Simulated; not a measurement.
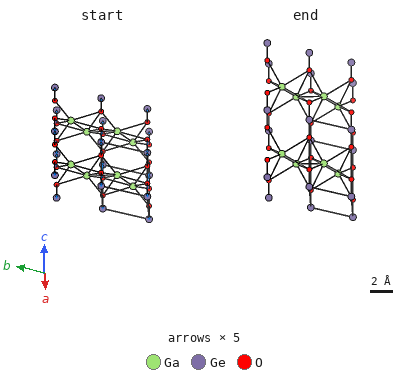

The structure of crystalline Ga₂GeO₂ (a generated structure, set up in P6/mmm) (coarse preliminary run) before (left) and after (right) a relaxation, at one scale. The blue arrows give the displacements (the part carried along by the change of the cell is left out), 5 times their true length.

The picture is a ball-and-stick view of the cell of the calculation, repeated 1 × 2 × 2 with one cell outlined, seen from a free direction.

These are results of DFT PBE, scalar-relativistic, plane waves, PAW, not measurements.

Input
```yaml
crystal:
  lattice:
    - [4.77347167, 0.0, 0.0]
    - [-2.38673584, 4.13394773, 0.0]
    - [0.0, 0.0, 4.42383496]
  atoms:
    - { symbol: Ga, position: [0.33333333, 0.66666667, 0.5] }
    - { symbol: Ga, position: [0.66666667, 0.33333333, 0.5] }
    - { symbol: Ge, position: [0.0, 0.0, 0.0] }
    - { symbol: O, position: [0.0, 0.0, 0.69856337] }
    - { symbol: O, position: [0.0, 0.0, 0.30143663] }
basis:
  ecutwfc: 420
kpoints:
  mp_grid: { grid: [6, 6, 4] }
hamiltonian:
  xc: pbe
scf:
  occupations: { method: gaussian, width: 0.1 }
  lower_state_search: "off"
output:
  forces: true
  stress: true
  eigenvalues: true
relax:
  adjacent_minimum: "off"
  f_tol: 0.04
  max_steps: 70
  cell: { stress_tol: 0.4 }
```

Run as
```bash
dft run input.yaml --threads 1 --pin off --max-ram 2560MiB --backend cpu --events-out ev --progress --plain --runs-dir out
```

> What changed between the two?

The largest moves relative to the cell, 0.29 Å, are those of O4 and O5. O5 goes along −c. Ga and Ge stay in place. Cell: a = b 4.773 → 4.340 Å (−9.1 %), c 4.424 → 6.769 Å (+53.0 %). Volume +26.5 %. Among the contacts that change: O4–O5 1.757 → 3.262 Å, Ge3–O4 1.334 → 1.753 Å, Ga1–Ga2 2.756 → 2.506 Å, Ga1–O4 2.893 → 2.990 Å. The space group stays P6/mmm (No. 191). After 16 accepted moves (19 points after the start) the energy has fallen by 2314 meV per atom. The largest force component goes from 26 to 0.00038 eV/Å. The pressure goes from 70.36 to 0.01 GPa. At 3 points the geometry stayed and the basis and grid were re-selected for the new cell (energy shift of 103 meV per atom at most each time).

Limits of the set-up: without a dispersion correction the spacing of layers or molecules that only dispersion holds together is unreliable.

Cost: the PBE cell relaxation behind this (5 atoms in its input) took 3.2 min of wall time on one thread of Intel Xeon at 2.5 GHz (Skylake/Cascade Lake), with a peak memory of 0.44 GiB. The host was shared, so the time is rough. The program was a development build.
